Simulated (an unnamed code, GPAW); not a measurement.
# Cutoff, mesh and smearing for 1T-SbSeBr monolayer

Aim: the settings at which the work function of 1T-SbSeBr monolayer stops moving. Where a layer proves gapped, the work function hangs on where the smearing puts the Fermi level, and the band edges take its place.

Program: GPAW 26.7.0 and the unnamed code. Level of theory: unnamed-code plane waves; layer without images along its normal, relaxation of atoms and in-plane cell, in the first sound run; inputs show where later runs differ. Results are calculated unless marked as measured.

## Step 1: The structure

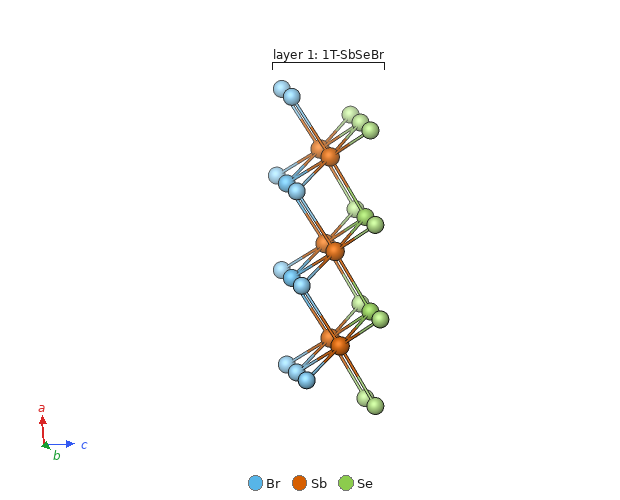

The starting structure, seen from the side, with the c axis across the page (bromine blue, antimony orange, selenium green). 2×1×1 cells are drawn. Some periodic images of atoms are drawn too.

The cell holds 3 atoms: 1 Br, 1 Sb and 1 Se. Its edges and angles: a = 4.120 Å, b = 4.120 Å, c = 18.907 Å, α = 90.0°, β = 90.0°, γ = 120.0°. Vacuum lies along c.

## Step 2: Relaxation

Forces are removed first; all later runs use this geometry.

Contents of input.yaml:

```yaml
crystal:
  lattice:
    - [4.12, 0.0, 0.0]
    - [-2.06, 3.5680246636, 0.0]
    - [0.0, 0.0, 18.9069006322]
  atoms:
    - { symbol: Br, position: [0.6666666667, 0.3333333333, 0.4231259346] }
    - { symbol: Sb, position: [0.0, 0.0, 0.5031686335] }
    - { symbol: Se, position: [0.3333333333, 0.6666666667, 0.5768740654] }
  periodic: [true, true, false]
kpoints:
  mp_grid: { grid: [9, 9, 1] }
hamiltonian:
  xc: pbe
scf:
  occupations: { method: fermi_dirac, width: 0.05 }
relax:
  f_tol: 0.01
  max_steps: 90
  cell: {}
```

Command:

```bash
$ dft run input.yaml --threads 4 --pin off --max-ram 8192MiB --backend cpu --events-out ev --progress --plain --runs-dir out
```

Numbers of over 12 decimals in the logs are rounded to 6 here.

Log:

```text
Warning: crystal.periodic: the lattice vector that does not repeat stood 0.000° off the slab's normal, 18.907 Å along it as the deck builds it. The run solves the slab on a vector along the normal, 29.614 Å long, with every atom where it was (on the deck's vector they left 16.00 Å outside them, and the widest stretch free of ions among them is 1.51 Å). A fractional position that the run reports is one of the run's ce [...]
crystal.periodic: the lattice vector that does not repeat stood 0.000° off the slab's normal, 18.907 Å along it as the deck builds it. The run solves the slab on a vector along the normal, 29.614 Å long, with every atom where it was (on the deck's vector they left 16.00 Å outside them, and the widest stretch free of ions among them is 1.51 Å). A fractional position that the run reports is one of the run's cell, which [...]
Engine: dft, x86_64-unknown-linux-gnu
Pseudopotentials: kind: paw
Pseudopotential: Br, paw, valence charge 7, recommended cutoff 420 eV (normal), Br.paw
Pseudopotential: Sb, paw, valence charge 15, recommended cutoff 420 eV (normal), Sb.paw
Pseudopotential: Se, paw, valence charge 16, recommended cutoff 420 eV (normal), Se.paw
Functional definition: PBE
  parameter kappa = 0.804
  parameter beta = 0.066725
  exchange = pbe_x(kappa = kappa, mu = beta*pi^2/3)
  correlation = pbe_c(beta = beta)
Crystal: 3 atoms, lattice volume = 435.331 Å³
Basis set: ecut = 420 eV, 8391 PW (Γ), exchange–correlation on 60×60×400 points (8 copies of the dense FFT grid, shifted against one another)
Bands: 23, of which v1, the nominal top of the filled ones, is band 19 counted from 1 (18 counted from 0)
Symmetry: 6 space group operations
Space group: P3m1 (ITA 156), of the structure as read, at distance tolerance 7.6e-5 Å
k-points: 12 of 81 (time reversal used)
Non-local potential: Br, projectors of the file, l = 0: 2, l = 1: 2, l = 2: 2
Non-local potential: Sb, projectors of the file, l = 0: 2, l = 1: 2, l = 2: 2, l = 3: 2
Non-local potential: Se, projectors of the file, l = 0: 2, l = 1: 2, l = 2: 3, l = 3: 1
PAW form: soft (Blöchl's): semilocal exchange-correlation on the pseudo side does not see the compensation charge
PAW one-centre angular grid: Br, 110 points (default); XC on 64 Gauss nodes
PAW one-centre angular grid: Sb, 590 points (default); XC on 64 Gauss nodes
PAW one-centre angular grid: Se, 590 points (default); XC on 64 Gauss nodes
Initial density: superposition of atomic densities (neutral atoms: chi_scale 0, normalization atom), corrected by the library's trained network
Initial wavefunctions: pseudopotential atomic-orbital guess
Functional: x = pbe(κ = 0.804, μ = 0.219515), c = pbe(β = 0.066725)
SCF iter   1: F=—  HF=-14737.681466 eV  |F-HF|=—  |Δ(HF+E_count)|=         —  Δρ=7.28e-4  dr2=4.51e-3  ethr=1.77e-3  ⟨swp⟩=14.7  Hψ=2040  notcnv=0
preconditioner: auto → Resta (q_TF=auto, 1.817 Å⁻¹)  ε∞=1.6  [insulator: Δε(μ)=0.602 eV  Ē_g=9.571 eV  σ=0.050 eV  W_gap=0.99  n_scr=46 (ndim 8)  ℏωp=7.6 eV  f_vac=0.778  D(μ)=0.00/eV (n_scr^D=0)  ε∞_Penn≈1.6  vacuum switching on, ρ_ref=6.6e-3 e/Å³]
SCF iter   2: F=—  HF=-14737.681534 eV  |F-HF|=—  |Δ(HF+E_count)|=   6.83e-5  Δρ=4.31e-4  dr2=1.80e-3  ethr=1.19e-5  ⟨swp⟩=4.2  Hψ=830  notcnv=0
SCF iter   3: F=—  HF=-14737.682585 eV  |F-HF|=—  |Δ(HF+E_count)|=   1.05e-3  Δρ=4.12e-4  dr2=7.11e-3  ethr=4.75e-6  ⟨swp⟩=3.3  Hψ=534  notcnv=0  recentre
SCF iter   4: F=—  HF=-14737.682044 eV  |F-HF|=—  |Δ(HF+E_count)|=   5.41e-4  Δρ=1.35e-4  dr2=1.76e-4  ethr=4.75e-6  ⟨swp⟩=2.6  Hψ=363  notcnv=0
SCF iter   5: F=—  HF=-14737.682145 eV  |F-HF|=—  |Δ(HF+E_count)|=   1.01e-4  Δρ=4.27e-5  dr2=6.19e-6  ethr=4.62e-7  ⟨swp⟩=2.7  Hψ=429  notcnv=0
SCF iter   6: F=—  HF=-14737.682157 eV  |F-HF|=—  |Δ(HF+E_count)|=   1.12e-5  Δρ=1.53e-5  dr2=9.08e-7  ethr=1.63e-8  ⟨swp⟩=3.2  Hψ=507  notcnv=0
SCF iter   7: F=-14737.682158 eV  HF=-14737.682158 eV  |F-HF|=7.10e-8  |Δ(HF+E_count)|=   1.17e-6  Δρ=2.30e-6  dr2=4.47e-8  ethr=2.63e-10  ⟨swp⟩=5.2  Hψ=1536  notcnv=0
SCF 1 converged in 7 iterations: F = -14737.682158 eV  dr2 = 4.47e-8
  greatest PAW one-centre occupation: 1.000 electrons in one spin orbital (limit 2), on the Se atom at site 2 (counted from 0), in its partial waves of l = 2
relax step   1: F+E_penalty+E_count = -14737.68215784 eV  Δ(F+E_penalty+E_count) = +0.000e0 eV  max|allowed force component| = 1.767e0 eV/Å  Δτ_max = 0.0000 Å  P = +3.227 N/m  Ω = 435.331 Å³  fix = [c, alpha, beta]  reactions: c +0.000 N/m  (7 SCF iters, dr2 threshold 1.00e-7 eV, accepted)
Crystal: 3 atoms, lattice volume = 439.231 Å³
Basis set: ecut = 420 eV, 8451 PW (Γ), exchange–correlation on 60×60×400 points (8 copies of the dense FFT grid, shifted against one another)
Initial density: handed on by an earlier stage of this run
Initial wavefunctions: those handed on with the density
iter 1 solved again at ethr=6.33e-4 eV; its pass at ethr=3.10e-3 eV (dr2=2.41e-1 eV) is discarded
SCF iter   1: F=—  HF=-14738.046082 eV  |F-HF|=—  |Δ(HF+E_count)|=         —  Δρ=2.76e-3  dr2=2.68e-1  ethr=6.33e-4  ⟨swp⟩=2.0  Hψ=1873  notcnv=0
eigensolver tolerance schedule calibrated: the retry pair's looser diagonalisation under-reported the residual by θ = 0.10 (0.15/decade); ethr = c·dr2/N_el runs at the constant in force after the calibration composes with the one it found (an armed cap, an earlier calibration), c = 4.6e-2
preconditioner: auto → Resta (q_TF=auto, 1.814 Å⁻¹)  ε∞=1.7  [insulator: Δε(μ)=0.982 eV  Ē_g=9.160 eV  σ=0.050 eV  W_gap=1.00  n_scr=46 (ndim 8)  ℏωp=7.5 eV  f_vac=0.767  D(μ)=0.00/eV (n_scr^D=0)  ε∞_Penn≈1.7  vacuum switching on, ρ_ref=6.1e-3 e/Å³]
SCF iter   2: F=—  HF=-14738.135863 eV  |F-HF|=—  |Δ(HF+E_count)|=   8.98e-2  Δρ=5.63e-3  dr2=1.38e0  ethr=3.22e-4  ⟨swp⟩=5.7  Hψ=845  notcnv=0  recentre
SCF iter   3: F=—  HF=-14738.017414 eV  |F-HF|=—  |Δ(HF+E_count)|=   1.18e-1  Δρ=1.38e-3  dr2=3.28e-2  ethr=3.22e-4  ⟨swp⟩=5.3  Hψ=656  notcnv=0
SCF iter   4: F=—  HF=-14738.013588 eV  |F-HF|=—  |Δ(HF+E_count)|=   3.83e-3  Δρ=4.19e-4  dr2=6.73e-4  ethr=3.95e-5  ⟨swp⟩=2.9  Hψ=486  notcnv=0
SCF iter   5: F=—  HF=-14738.013624 eV  |F-HF|=—  |Δ(HF+E_count)|=   3.63e-5  Δρ=1.16e-4  dr2=6.32e-5  ethr=8.10e-7  ⟨swp⟩=3.1  Hψ=555  notcnv=0
SCF iter   6: F=—  HF=-14738.013626 eV  |F-HF|=—  |Δ(HF+E_count)|=   1.70e-6  Δρ=4.62e-5  dr2=6.98e-6  ethr=7.60e-8  ⟨swp⟩=2.9  Hψ=521  notcnv=0
SCF iter   7: F=—  HF=-14738.013629 eV  |F-HF|=—  |Δ(HF+E_count)|=   3.69e-6  Δρ=9.96e-6  dr2=8.05e-7  ethr=8.40e-9  ⟨swp⟩=3.4  Hψ=546  notcnv=0
SCF iter   8: F=-14738.013629 eV  HF=-14738.013629 eV  |F-HF|=1.54e-8  |Δ(HF+E_count)|=   1.24e-8  Δρ=2.50e-6  dr2=3.80e-8  ethr=3.61e-10  ⟨swp⟩=6.5  Hψ=1148  notcnv=0
SCF 2 converged in 8 iterations: F = -14738.013629 eV  dr2 = 3.80e-8
relax step   2: F+E_penalty+E_count = -14738.01362940 eV  Δ(F+E_penalty+E_count) = -3.315e-1 eV  max|allowed force component| = 4.197e-1 eV/Å  Δτ_max = 0.1949 Å  P = +0.106 N/m  Ω = 439.231 Å³  energy of the carried Pulay correction = -1.004e-4 eV  fix = [c, alpha, beta]  reactions: c +0.000 N/m  (8 SCF iters, dr2 threshold 3.00e-7 eV, accepted)
Crystal: 3 atoms, lattice volume = 437.006 Å³
Basis set: ecut = 420 eV, 8403 PW (Γ), exchange–correlation on 60×60×400 points (8 copies of the dense FFT grid, shifted against one another)
iter 1 solved again at ethr=2.70e-4 eV; its pass at ethr=3.10e-3 eV (dr2=1.03e-1 eV) is discarded
SCF iter   1: F=—  HF=-14738.042884 eV  |F-HF|=—  |Δ(HF+E_count)|=         —  Δρ=1.74e-3  dr2=1.08e-1  ethr=2.70e-4  ⟨swp⟩=2.0  Hψ=1793  notcnv=0
preconditioner: auto → Resta (q_TF=auto, 1.816 Å⁻¹)  ε∞=1.7  [insulator: Δε(μ)=1.194 eV  Ē_g=8.894 eV  σ=0.050 eV  W_gap=1.00  n_scr=46 (ndim 8)  ℏωp=7.5 eV  f_vac=0.761  D(μ)=0.00/eV (n_scr^D=0)  ε∞_Penn≈1.7  vacuum switching on, ρ_ref=5.7e-3 e/Å³]
SCF iter   2: F=—  HF=-14738.079941 eV  |F-HF|=—  |Δ(HF+E_count)|=   3.71e-2  Δρ=3.60e-3  dr2=5.89e-1  ethr=2.70e-4  ⟨swp⟩=4.1  Hψ=468  notcnv=0  recentre
SCF iter   3: F=—  HF=-14738.032595 eV  |F-HF|=—  |Δ(HF+E_count)|=   4.73e-2  Δρ=9.04e-4  dr2=1.66e-2  ethr=2.70e-4  ⟨swp⟩=4.1  Hψ=536  notcnv=0
SCF iter   4: F=—  HF=-14738.030292 eV  |F-HF|=—  |Δ(HF+E_count)|=   2.30e-3  Δρ=3.14e-4  dr2=5.41e-4  ethr=4.37e-5  ⟨swp⟩=2.5  Hψ=425  notcnv=0
SCF iter   5: F=—  HF=-14738.030260 eV  |F-HF|=—  |Δ(HF+E_count)|=   3.26e-5  Δρ=7.73e-5  dr2=4.47e-5  ethr=1.42e-6  ⟨swp⟩=3.0  Hψ=446  notcnv=0
SCF iter   6: F=—  HF=-14738.030233 eV  |F-HF|=—  |Δ(HF+E_count)|=   2.63e-5  Δρ=3.27e-5  dr2=3.24e-6  ethr=1.18e-7  ⟨swp⟩=2.7  Hψ=426  notcnv=0
SCF iter   7: F=-14738.030236 eV  HF=-14738.030235 eV  |F-HF|=1.02e-7  |Δ(HF+E_count)|=   2.16e-6  Δρ=6.29e-6  dr2=1.86e-7  ethr=7.89e-10  ⟨swp⟩=5.3  Hψ=1450  notcnv=0
SCF 3 converged in 7 iterations: F = -14738.030236 eV  dr2 = 1.86e-7
relax step   3: F+E_penalty+E_count = -14738.03023558 eV  Δ(F+E_penalty+E_count) = -1.661e-2 eV  max|allowed force component| = 2.143e-1 eV/Å  Δτ_max = 0.1196 Å  P = -0.945 N/m  Ω = 437.006 Å³  energy of the carried Pulay correction = -4.321e-5 eV  fix = [c, alpha, beta]  reactions: c -0.000 N/m  (7 SCF iters, dr2 threshold 3.00e-7 eV, accepted)
[...]
relax step   4: F+E_penalty+E_count = -14738.04229982 eV  Δ(F+E_penalty+E_count) = -1.206e-2 eV  max|allowed force component| = 4.275e-2 eV/Å  Δτ_max = 0.0306 Å  P = -0.360 N/m  Ω = 432.704 Å³  energy of the carried Pulay correction = +6.810e-5 eV  fix = [c, alpha, beta]  reactions: c -0.000 N/m  (7 SCF iters, dr2 threshold 3.00e-7 eV, accepted)
[...]
relax step   5: F+E_penalty+E_count = -14738.04427804 eV  Δ(F+E_penalty+E_count) = -1.978e-3 eV  max|allowed force component| = 2.472e-2 eV/Å  Δτ_max = 0.0030 Å  P = -0.080 N/m  Ω = 428.612 Å³  energy of the carried Pulay correction = +1.750e-4 eV  fix = [c, alpha, beta]  reactions: c -0.000 N/m  (6 SCF iters, dr2 threshold 1.94e-7 eV, accepted)
[...]
relax step   6: F+E_penalty+E_count = -14738.04463776 eV  Δ(F+E_penalty+E_count) = -3.597e-4 eV  max|allowed force component| = 3.223e-3 eV/Å  Δτ_max = 0.0076 Å  P = -0.006 N/m  Ω = 426.714 Å³  energy of the carried Pulay correction = +2.249e-4 eV  fix = [c, alpha, beta]  reactions: c -0.000 N/m  (6 SCF iters, dr2 threshold 3.82e-8 eV, accepted)
Initial wavefunctions: pseudopotential atomic-orbital guess (no wavefunctions were taken with the density)
iter 1 solved again at ethr=9.70e-7 eV; its pass at ethr=3.10e-3 eV (dr2=3.69e-4 eV) is discarded
SCF iter   1: F=—  HF=-14738.044466 eV  |F-HF|=—  |Δ(HF+E_count)|=         —  Δρ=6.93e-6  dr2=4.59e-8  ethr=9.70e-7  ⟨swp⟩=5.8  Hψ=3061  notcnv=0
eigensolver tolerance schedule: the retry pair's looser diagonalisation over-reported the residual by 8039.04 of it (diagonalisation noise at an unbounded share of the residual, at the tolerance the schedule requests for it); recorded, not acted on — ethr = c·dr2/N_el stays at c = 1.0e-1
preconditioner: auto → Resta (q_TF=auto, 1.823 Å⁻¹)  ε∞=1.7  [insulator: Δε(μ)=1.196 eV  Ē_g=8.987 eV  σ=0.050 eV  W_gap=1.00  n_scr=34 (ndim 8)  ℏωp=7.6 eV  f_vac=0.762  D(μ)=0.00/eV (n_scr^D=0)  ε∞_Penn≈1.7  vacuum switching on, ρ_ref=5.9e-3 e/Å³]
SCF iter   2: F=—  HF=-14738.044432 eV  |F-HF|=—  |Δ(HF+E_count)|=   3.41e-5  Δρ=3.65e-6  dr2=4.60e-8  ethr=1.21e-10  ⟨swp⟩=5.7  Hψ=963  notcnv=0
SCF iter   3: F=—  HF=-14738.044432 eV  |F-HF|=—  |Δ(HF+E_count)|=   3.31e-8  Δρ=2.76e-6  dr2=2.01e-7  ethr=1.21e-10  ⟨swp⟩=2.3  Hψ=396  notcnv=0  recentre
SCF iter   4: F=—  HF=-14738.044432 eV  |F-HF|=—  |Δ(HF+E_count)|=   1.21e-8  Δρ=1.17e-6  dr2=4.22e-9  ethr=1.21e-10  ⟨swp⟩=2.1  Hψ=325  notcnv=0
SCF iter   5: F=—  HF=-14738.044432 eV  |F-HF|=—  |Δ(HF+E_count)|=   3.45e-9  Δρ=4.16e-7  dr2=2.34e-10  ethr=1.11e-11  ⟨swp⟩=2.8  Hψ=399  notcnv=0
SCF iter   6: F=-14738.044432 eV  HF=-14738.044432 eV  |F-HF|=1.36e-10  |Δ(HF+E_count)|=  7.95e-10  Δρ=8.16e-8  dr2=1.60e-11  ethr=1.00e-12  ⟨swp⟩=7.2  Hψ=1892  notcnv=0
SCF 7 converged in 6 iterations: F = -14738.044432 eV  dr2 = 1.60e-11
relax step   7: F+E_penalty+E_count = -14738.04443156 eV  Δ(F+E_penalty+E_count) = +2.062e-4 eV  max|allowed force component| = 3.265e-3 eV/Å  Δτ_max = 0.0000 Å  P = -0.007 N/m  Ω = 426.714 Å³  fix = [c, alpha, beta]  reactions: c -0.000 N/m  stress off target by 6.88e-3 N/m on what of the cell is left free  SCF on the basis re-selected at this cell (its energy is not comparable with the rows above)  (6 SCF iters)
basis re-selected at this cell: Δ(F+E_penalty+E_count) = +2.062e-4 eV, ΔP = -0.000 N/m vs the last step (what re-selecting the basis moved, of the pressure what is left beyond the Pulay correction that the steps carried, after the strain that the cell walked since its last selection, with what the two solves' SCF thresholds leave and, on support functions, any second-order correction that the steps lacked; it is no m [...]
SCF converged after 6 iterations
Free energy (F): -14738.044432 eV
Harris-Foulkes:  -14738.044432 eV  (|F-HF|=1.36e-10)
Internal energy: -14738.044431 eV  (E = F + TS)
E sigma→0 (E₀):  -14738.044431 eV
Entropy (-TS):   -0.000001 eV (-0.000 meV/atom)
Fermi energy:    -5.355154 eV
--- Per-component energies (eV) ---
  E_band       = -1083.435765
  E_kinetic    = 455.351859
  E_local      = -57751.935898  (includes V_loc(G=0)·N_el)
  E_nonlocal   = -164.803757
  E_hartree    = 28478.337605
  E_xc         = -505.666171
  E_vxc        = -295.798202  (∫ρ·V_xc dr)
  E_paw        = -8731.001029  (= ΣΔE_a)
  E_vpaw       = -282.924263  (= ΣTr[D̂ρ^β])
  E_aug_tail   = -0.000600  (compensation charges beyond the density's cutoff)
  E_ewald      = 23481.673561
  E_smearing   = -0.000001  (= −TS)
  E_closure    = -0.000000  (closes the sum)
  Σ components = -14738.044432   (vs F -14738.044432, Δ=0.00e0)
--- Forces (eV/Å), atoms counted from 1 ---
  atom   1  Br     0.00000000     0.00000000    -0.00207759
  atom   2  Sb     0.00000000     0.00000000    -0.00118759
  atom   3  Se     0.00000000    -0.00000000     0.00326496
  max |Σ_I F_I| component: 2.14e-7 eV/Å
--- 2D stress c σ (N/m, compression-positive) ---
       -0.006885       0.000000      -0.000000
        0.000000      -0.006885       0.000000
       -0.000000       0.000000      -0.000000
  P = ½ c Tr σ = -0.0069 N/m
--- Relaxed structure (6 steps of the walk, 6 accepted, 1 SCFs on fresh bases) ---
  F+E_penalty+E_count = -14738.04443156 eV   max|allowed force component| = 3.265e-3 eV/Å   (the final SCF, on the basis selected at the relaxed cell)
  cell:  # Å, volume = 426.7138 Å³
    - [4.079021, 0.0, 0]
    - [-2.039510, 3.532536, 0]
    - [0, 0, 29.613801]
  atoms:
    - { symbol: Br, position: [0.666667, 0.333333, 0.260200] }
    - { symbol: Sb, position: [2.4417626424267285e-18, 0, 0.323897] }
    - { symbol: Se, position: [0.333333, 0.666667, 0.375599] }
```

Run time: 18 s. Hardware: 4 threads of AMD EPYC 9R14 (Zen 4), shared host; peak memory 0.87 GiB.

Step by step:

```csv
step,energy less that of the first step (eV),largest force component (eV/Å),volume (Å³)
1,0.0000,1.7668,435.33
2,-0.3315,0.4197,439.23
3,-0.3481,0.2143,437.01
4,-0.3601,0.0428,432.70
5,-0.3621,0.0247,428.61
6,-0.3625,0.0032,426.71
7*,-0.3623,0.0033,426.71
```

Relaxation steps marked * repeat the geometry before them on a plane-wave basis chosen anew for their cell, so energy and pressure can jump there.

Forces are held to the 6 operations that the run works with; a distortion that breaks them can't arise in this run.

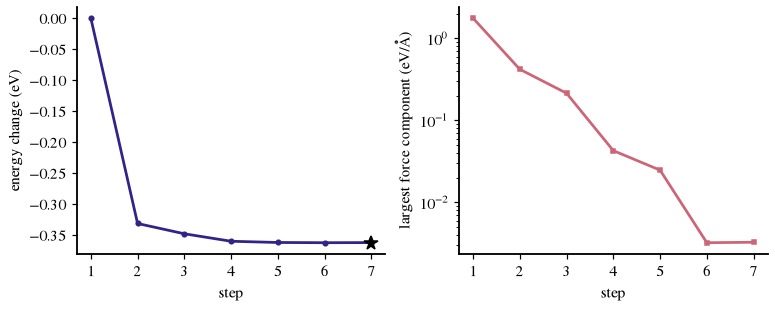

Energy and largest force along the relaxation. Stars mark steps on a basis chosen anew.

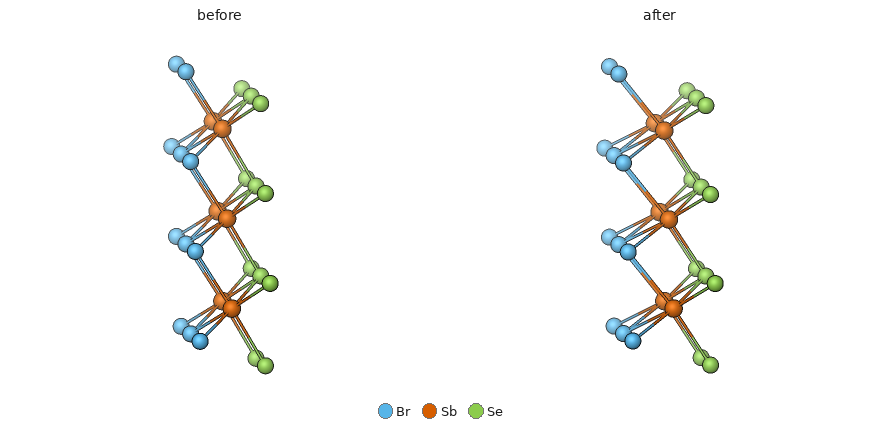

Before and after, at one scale.

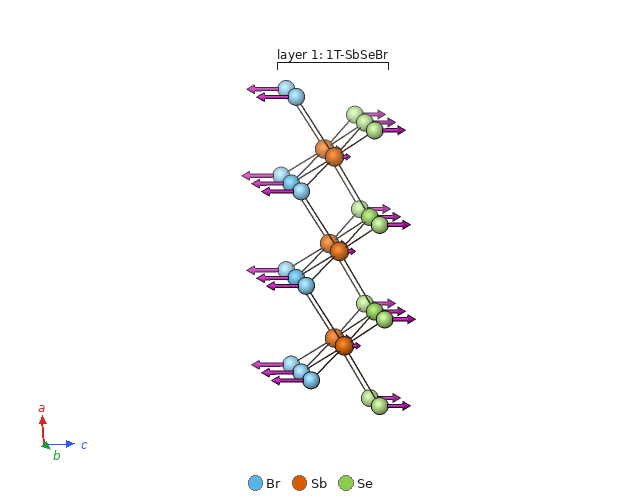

Displacements in the relaxation, exaggerated, measured against the changing cell; the longest in the cell stands for 0.29 Å. 2×1×1 cells are drawn. Some periodic images of atoms are drawn too.

```csv
cell as run,before,after,change
a (Å),4.120,4.079,-1.0 %
b (Å),4.120,4.079,-1.0 %
```

The atoms that moved most (Å, along periodic axes as changes of fractional coordinates times the final cell, across vacuum about the mean position):

```csv
atom,dx,dy,dz,length
Br1,0.000,0.000,-0.294,0.294
Se3,0.000,0.000,0.216,0.216
Sb2,0.000,0.000,0.078,0.078
```

The relaxed structure:

```cif
data_structure
_symmetry_space_group_name_H-M 'P 1'
_symmetry_Int_Tables_number 1
_cell_length_a 4.0790
_cell_length_b 4.0790
_cell_length_c 29.6138
_cell_angle_alpha 90.000
_cell_angle_beta 90.000
_cell_angle_gamma 120.000
_cell_volume 426.71
loop_
_atom_site_label
_atom_site_type_symbol
_atom_site_fract_x
_atom_site_fract_y
_atom_site_fract_z
_atom_site_occupancy
Br1 Br 0.66667 0.33333 0.26020 1
Sb2 Sb 0.00000 0.00000 0.32390 1
Se3 Se 0.33333 0.66667 0.37560 1
```

Numbers from this step:

```
free energy         : -14738.0444 eV
gap by band count   : 1.196 eV
symmetry operations : 6
```

The relaxation lowered the energy of the cell by 0.362 eV.

(Part 1 of 3 ends here.)

[Logs are printed without paths, hosts, clocks, repeated set-up lines and the standing remarks that a program may print on its own settings, such as how far it seeks lower states.]

[Hosts, paths, dates, database ids (printed as entryN), source tags and the programs' standing remarks are cut or masked in the printed files.]
